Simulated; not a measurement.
# Lattice and modes of GaAs(1−x)Sb(x) (zinc blende start), part 2 of 2

Aim: how do volume and zone-centre modes change with x in GaAs(1−x)Sb(x) (zinc blende start)?

DFT LDA, scalar-relativistic, plane waves, PAW; PAW set soft_1.

So far, highest mode at the zone centre of this cell (no LO-TO term) (cm⁻¹): step 4 (zone-centre modes of the member: x = 0) 269. The relaxed cell has a = 6.049 Å (conventional setting).

**7. Modes of this member: x = 1**

The zone-centre modes follow for x = 1. This cell is a multiple of the primitive cell of the parent lattice, whose zone-edge modes fold onto its centre.

File input.yaml:

```yaml
crystal:
  lattice:
    - [6.0487231538, 0.0, 0.0]
    - [0.0, 6.0487231538, 0.0]
    - [0.0, 0.0, 6.0487231538]
  atoms:
    - { symbol: Ga, position: [0.0, 0.0, 0.0] }
    - { symbol: Ga, position: [0.5, 0.5, 0.0] }
    - { symbol: Ga, position: [0.5, 0.0, 0.5] }
    - { symbol: Ga, position: [0.0, 0.5, 0.5] }
    - { symbol: Sb, position: [0.25, 0.25, 0.25] }
    - { symbol: Sb, position: [0.75, 0.75, 0.25] }
    - { symbol: Sb, position: [0.75, 0.25, 0.75] }
    - { symbol: Sb, position: [0.25, 0.75, 0.75] }
kpoints:
  mp_grid: { grid: [6, 6, 6], shift: [0.5, 0.5, 0.5] }
hamiltonian:
  xc: lda
  pseudopotentials: { kind: paw, paw: { folder: soft_1 }, xc_functional: pbe }
scf:
  occupations: { method: fixed }
output:
  eigenvalues: true
phonons:
  method: dfpt
```

Launch:

```console
dft run input.yaml --threads 4 --pin off --max-ram 16384MiB --backend cpu --events-out ev --progress --plain --runs-dir out
```

Numbers of over 12 decimals in the logs are rounded to 6 here.

The log of the run:

```text
[...]
Crystal: 8 atoms, lattice volume = 221.305 Å³
Basis set: ecut = 420 eV, 4385 PW (Γ), exchange–correlation on 96×96×96 points (8 copies of the dense FFT grid, shifted against one another)
Bands: 68, of which v1, the nominal top of the filled ones, is band 56 counted from 1 (55 counted from 0)
Symmetry: 96 space group operations
k-points: 63 of 216 (irreducible under 2 space group operations, time reversal used)
[...]
k-point 1: bands = [... 52 lower, 5.4815, 5.5493, 7.2389, 7.3053, 8.9724, 9.5329, 9.5329, 9.5766, ... 8 higher]
  k-point 2: bands = [... 52 lower, 5.7741, 5.9637, 6.4755, 6.5503, 9.2087, 9.5918, 10.4934, 10.7421, ... 8 higher]
  k-point 62: bands = [... 52 lower, 5.7741, 5.9637, 6.4755, 6.5503, 9.2087, 9.5918, 10.4934, 10.7421, ... 8 higher]
[...]
ASR residual: 1.085e-4 → 0.000e0 eV/Å²; symmetrization residual: 3.090e-5 eV/Å²
[...]
[key lines of the parts left out:]
SCF converged after 10 iterations
Free energy (F): -40172.489188 eV
Fermi energy:    7.821049 eV
```

It took 100 s on 4 threads of Arm Neoverse V2, shared host; peak memory 3 GiB; 6.5 min of CPU time.

Without the LO-TO term. Patterns of degenerate modes are one choice out of their space. The modes at Γ (shares of kinetic energy by element, %):

```
mode  frequency (cm⁻¹)  Ga %  Sb %
   1               0.0    36    64
   2               0.0    36    64
   3               0.0    36    64
   4              53.1    41    59
   5              53.1    41    59
   6              53.1    41    59
   7              53.1    41    59
   8              53.1    41    59
   9              53.1    41    59
  10             159.8     0   100
  11             159.8     0   100
  12             159.8     0   100
  13             207.9   100     0
  14             207.9   100     0
  15             207.9   100     0
  16             209.8    59    41
  17             209.8    59    41
  18             209.8    59    41
  19             209.8    59    41
  20             209.8    59    41
  21             209.8    59    41
  22             226.1    64    36
  23             226.1    64    36
  24             226.1    64    36
```

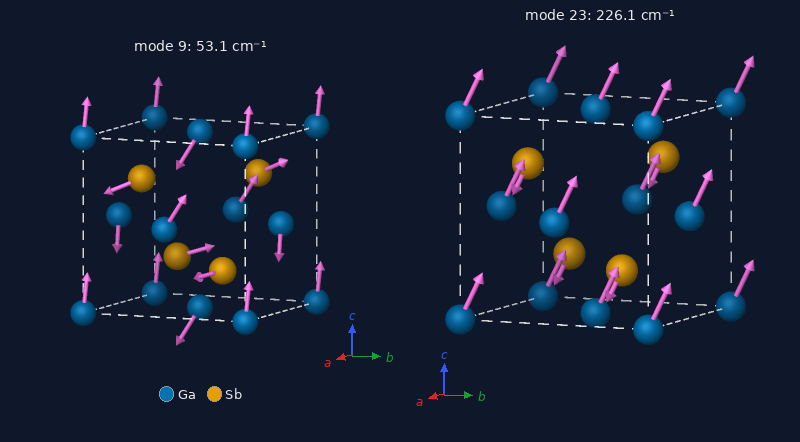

Displacement patterns of modes 9 and 23 at Γ; arrows are exaggerated. Some periodic images of atoms are drawn too.

Without the field, and with the three translations set apart, the lowest mode of the cell is real, 53.1 cm⁻¹, and the highest lies at 226.1 cm⁻¹.

**8. First relaxation: x = 0.75**

The cell for x = 0.75 and its atoms are relaxed from a typed start.

System of this step: Ga4Sb3As. Symmetry: P-43m, No. 215, cubic system. The conventional cell has a = 5.987 Å, b = 5.987 Å, c = 5.987 Å, α = 90.00°, β = 90.00°, γ = 90.00°. Nearest to Ga lie 3 Sb at 2.59 Å and 1 As at 2.59 Å. Nearest to As lie 4 Ga at 2.59 Å. Sb has 4 Ga at 2.59 Å nearest. Farther neighbours are not listed.

File input.yaml:

```yaml
crystal:
  lattice:
    - [5.9875, 0.0, 0.0]
    - [0.0, 5.9875, 0.0]
    - [0.0, 0.0, 5.9875]
  atoms:
    - { symbol: Ga, position: [0.0, 0.0, 0.0] }
    - { symbol: Ga, position: [0.5, 0.5, 0.0] }
    - { symbol: Ga, position: [0.5, 0.0, 0.5] }
    - { symbol: Ga, position: [0.0, 0.5, 0.5] }
    - { symbol: As, position: [0.25, 0.75, 0.75] }
    - { symbol: Sb, position: [0.25, 0.25, 0.25] }
    - { symbol: Sb, position: [0.75, 0.75, 0.25] }
    - { symbol: Sb, position: [0.75, 0.25, 0.75] }
kpoints:
  mp_grid: { grid: [6, 6, 6], shift: [0.5, 0.5, 0.5] }
hamiltonian:
  xc: lda
  pseudopotentials: { kind: paw, paw: { folder: soft_1 }, xc_functional: pbe }
scf:
  occupations: { method: gaussian, width: 0.02 }
output:
  forces: true
  stress: true
  eigenvalues: true
relax:
  adjacent_minimum: "off"
  f_tol: 0.004
  max_steps: 80
  cell: { stress_tol: 0.04 }
```

The log of the run:

```text
[...]
Crystal: 8 atoms, lattice volume = 214.653 Å³
Basis set: ecut = 420 eV, 4169 PW (Γ)
Bands: 68, of which v1, the nominal top of the filled ones, is band 56 counted from 1 (55 counted from 0)
Symmetry: 24 space group operations
[...]
k-points: 10 of 216 (time reversal used)
[...]
atoms:
    - { symbol: Ga, position: [0.00893052, -0.00893052, -0.00893052] }
    - { symbol: Ga, position: [0.491069, 0.508931, -0.00893052] }
    - { symbol: Ga, position: [0.491069, -0.00893052, 0.508931] }
    - { symbol: Ga, position: [0.00893052, 0.508931, 0.508931] }
    - { symbol: As, position: [0.25, 0.750000, 0.750000] }
    - { symbol: Sb, position: [0.25, 0.25, 0.25] }
    - { symbol: Sb, position: [0.750000, 0.750000, 0.25] }
    - { symbol: Sb, position: [0.750000, 0.25, 0.750000] }
[key lines of the parts left out:]
SCF converged after 6 iterations
Free energy (F): -38610.495367 eV
Fermi energy:    8.052895 eV
P = ⅓ Tr σ = -0.0195 GPa (-0.195 kbar)
```

Run time: 21 s. Hardware: 4 threads; peak memory 0.65 GiB.

Step by step:

```
step  energy less that of the first step (eV)  largest force component (eV/Å)  pressure (GPa)  volume (Å³)
   1                                   0.0000                          0.5048           -0.96       214.65
   2                                  -0.1320                          0.3275           -0.12       209.85
   3                                  -0.1859                          0.0346           -0.11       210.00
   4                                  -0.1868                          0.0022           -0.02       209.64
  5*                                  -0.1862                          0.0022           -0.02       209.64
```

Relaxation steps marked * repeat the geometry before them on a plane-wave basis chosen anew for their cell, so energy and pressure can jump there.

The run keeps the 24 symmetry operations that it works with, so distortions that break them were not tested.

```
conventional cell, symmetrised  before  after  change
                         a (Å)   5.987  5.940  -0.8 %
                         b (Å)   5.987  5.940  -0.8 %
                         c (Å)   5.987  5.940  -0.8 %
              volume (Å³/atom)   26.83  26.20  -2.3 %
```

The atoms that moved most (Å, as changes of fractional coordinates times the final cell):

```
atom      dx      dy      dz  length
 Ga4   0.053   0.053   0.053   0.092
 Ga3  -0.053  -0.053   0.053   0.092
 Ga2  -0.053   0.053  -0.053   0.092
 Ga1   0.053  -0.053  -0.053   0.092
```

The relaxation ends at 26.20 Å³/atom.

The cell shrank by 2.3 % in volume. First to last step the energy falls by 0.186 eV, across changes of basis; the largest move, 0.09 Å, is that of Ga4 and 3 other atoms alike.

**9. Relaxation of a member: x = 0.75**

The relaxation for x = 0.75 is finished with tight tolerances.

input.yaml, the sections that differ from step 8:

```yaml
crystal:
  lattice:
    - [5.9404966823, 0.0, 0.0]
    - [0.0, 5.9404966823, 0.0]
    - [0.0, 0.0, 5.9404966823]
  atoms:
    - { symbol: Ga, position: [0.0089305163, -0.0089305163, -0.0089305163] }
    - { symbol: Ga, position: [0.4910694837, 0.5089305163, -0.0089305163] }
    - { symbol: Ga, position: [0.4910694837, -0.0089305163, 0.5089305163] }
    - { symbol: Ga, position: [0.0089305163, 0.5089305163, 0.5089305163] }
    - { symbol: As, position: [0.25, 0.75, 0.75] }
    - { symbol: Sb, position: [0.25, 0.25, 0.25] }
    - { symbol: Sb, position: [0.75, 0.75, 0.25] }
    - { symbol: Sb, position: [0.75, 0.25, 0.75] }
scf:
  occupations: { method: fixed }
relax:
  adjacent_minimum: "off"
  f_tol: 0.001
  max_steps: 60
  cell: { stress_tol: 0.01 }
# kpoints, hamiltonian, output: as in step 8
```

The log of the run:

```text
[...]
Crystal: 8 atoms, lattice volume = 209.637 Å³
Basis set: ecut = 420 eV, 4067 PW (Γ)
Bands: 68, of which v1, the nominal top of the filled ones, is band 56 counted from 1 (55 counted from 0)
Symmetry: 24 space group operations
[...]
k-points: 10 of 216 (time reversal used)
[...]
atoms:
    - { symbol: Ga, position: [0.00896389, -0.00896389, -0.00896389] }
    - { symbol: Ga, position: [0.491036, 0.508964, -0.00896389] }
    - { symbol: Ga, position: [0.491036, -0.00896389, 0.508964] }
    - { symbol: Ga, position: [0.00896389, 0.508964, 0.508964] }
    - { symbol: As, position: [0.25, 0.750000, 0.750000] }
    - { symbol: Sb, position: [0.25, 0.25, 0.25] }
    - { symbol: Sb, position: [0.750000, 0.750000, 0.25] }
    - { symbol: Sb, position: [0.750000, 0.25, 0.750000] }
[key lines of the parts left out:]
SCF converged after 7 iterations
Free energy (F): -38610.495358 eV
Fermi energy:    7.882384 eV
P = ⅓ Tr σ = 0.0018 GPa (0.018 kbar)
```

Run time: 12 s. Hardware: 4 threads; peak memory 0.62 GiB; 48 s of CPU time.

Little changed from the start: no atom moved by 0.005 Å and no cell edge by 0.1 %.

The largest force component left is 0.14 meV/Å.

**10. Zone-centre modes of the member: x = 0.75**

The zone-centre modes follow for x = 0.75. This cell is a multiple of the primitive cell of the parent lattice, whose zone-edge modes fold onto its centre.

input.yaml, the sections that differ from step 9:

```yaml
crystal:
  lattice:
    - [5.9397657939, 0.0, 0.0]
    - [0.0, 5.9397657939, 0.0]
    - [0.0, 0.0, 5.9397657939]
  atoms:
    - { symbol: Ga, position: [0.0089638887, -0.0089638887, -0.0089638887] }
    - { symbol: Ga, position: [0.4910361113, 0.5089638887, -0.0089638887] }
    - { symbol: Ga, position: [0.4910361113, -0.0089638887, 0.5089638887] }
    - { symbol: Ga, position: [0.0089638887, 0.5089638887, 0.5089638887] }
    - { symbol: As, position: [0.25, 0.75, 0.75] }
    - { symbol: Sb, position: [0.25, 0.25, 0.25] }
    - { symbol: Sb, position: [0.75, 0.75, 0.25] }
    - { symbol: Sb, position: [0.75, 0.25, 0.75] }
output:
  eigenvalues: true
phonons:
  method: dfpt
# kpoints, hamiltonian, scf: as in step 9
# relax: removed
```

The log of the run:

```text
[...]
Crystal: 8 atoms, lattice volume = 209.560 Å³
Basis set: ecut = 420 eV, 4067 PW (Γ), exchange–correlation on 80×80×80 points (8 copies of the dense FFT grid, shifted against one another)
Bands: 68, of which v1, the nominal top of the filled ones, is band 56 counted from 1 (55 counted from 0)
Symmetry: 24 space group operations
k-points: 108 of 216 (irreducible under 1 space group operation, time reversal used)
[...]
k-point 107: bands = [... 52 lower, 5.7794, 5.9313, 6.5623, 6.6589, 9.3191, 9.7904, 10.5233, 10.6808, ... 8 higher]
[...]
k mesh reduced under 1 symmetry operation, with k and −k counted as one. Each operation leaves every solved perturbation unchanged. A smaller set is not used because it would not reduce the number of displacements times k-points to solve
  ASR residual: 1.393e-4 → 0.000e0 eV/Å²; symmetrization residual: 5.575e-5 eV/Å²
[...]
[key lines of the parts left out:]
SCF converged after 12 iterations
Free energy (F): -38610.495361 eV
Fermi energy:    7.882384 eV
```

Elapsed: 4 min, on 4 threads; peak memory 4.6 GiB.

Without the LO-TO term. Patterns of degenerate modes are one choice out of their space. Modes at Γ, with each element's share of the kinetic energy:

```
mode  frequency (cm⁻¹)  Ga %  As %  Sb %
   1               0.0    39    10    51
   2               0.0    39    10    51
   3               0.0    39    10    51
   4              56.2    41     0    59
   5              56.2    41     0    59
   6              56.2    41     0    59
   7              58.0    47    19    34
   8              58.0    47    19    34
   9              58.0    47    19    34
  10             172.7     5    21    74
  11             172.7     5    21    74
  12             172.7     5    21    74
  13             207.5   100     0     0
  14             215.2    59     0    41
  15             215.2    59     0    41
  16             215.2    59     0    41
  17             216.2   100     0     0
  18             216.2   100     0     0
  19             219.4    55    17    28
  20             219.4    55    17    28
  21             219.4    55    17    28
  22             237.4    54    33    13
  23             237.4    54    33    13
  24             237.4    54    33    13
```

Without the field, and with the three translations set apart, the lowest mode of the cell is real, 56.2 cm⁻¹, and the highest lies at 237.4 cm⁻¹.

For the highest mode at the zone centre of this cell (no LO-TO term), step 4 gave 269 cm⁻¹; this run, with Ga4Sb3As and x 0.75, gives 237 cm⁻¹ (-12 %).

**11. The series together**

The members are set side by side, also those not shown above.

One ordering for each x; the mixing energy is counted from the straight line between the two end members. Cells along the composition range:

```
   x  space group  mixing energy (meV/atom)  volume (Å³/atom)  first cell vector (Å)  third cell vector (Å)
   0        F-43m                         0             21.99                  5.603                  5.603
0.25        P-43m                     25.88             23.37                  5.718                  5.718
0.75        P-43m                     22.35              26.2                   5.94                   5.94
   1        F-43m                         0             27.66                  6.049                  6.049
```

Levels at the zone centre of the cell, translations apart; modes folded in from the zone edge are among them, so a column need not follow one mode. Zone-centre values along the composition range:

```
   x  lowest level (cm⁻¹)  highest level (cm⁻¹)
   0                75.38                 268.7
0.25                66.38                 256.4
0.75                 56.2                 237.4
   1                53.08                 226.1
```

**12. What came out**

| Property | Result |
| --- | --- |
| members | 4 |
| highest level (no LO-TO term), x = 0 | 268.7 cm⁻¹ |
| highest level (no LO-TO term), x = 1 | 226.1 cm⁻¹ |

The volume departs from the straight line between the end members by at most -0.19 %, at x = 0.75. The mixing energy is largest in size at x = 0.25, +25.9 meV/atom, so these ordered cells lie above the separated end members at zero temperature. The steps in x are uneven, as some compositions were not run. A cell of 8 atoms repeats one ordering, while a real alloy is disordered, so its lines broaden and gaps and mixing energies differ. These are harmonic frequencies at zero temperature: anharmonic shifts, linewidths and thermal expansion are left out. The PAW files were made for PBE; the program adapts parts of them to the functional of the run, but their partial waves stay those of PBE, an approximation that was not tested in this session. The k mesh is shifted off Γ, so the gap on the mesh misses a band edge that lies there.

[Logs are printed without paths, hosts, clocks, repeated set-up lines and the standing remarks that a program may print on its own settings, such as how far it seeks lower states.]

[Hosts, paths, dates, database ids (printed as entryN), source tags and the programs' standing remarks are cut or masked in the printed files.]
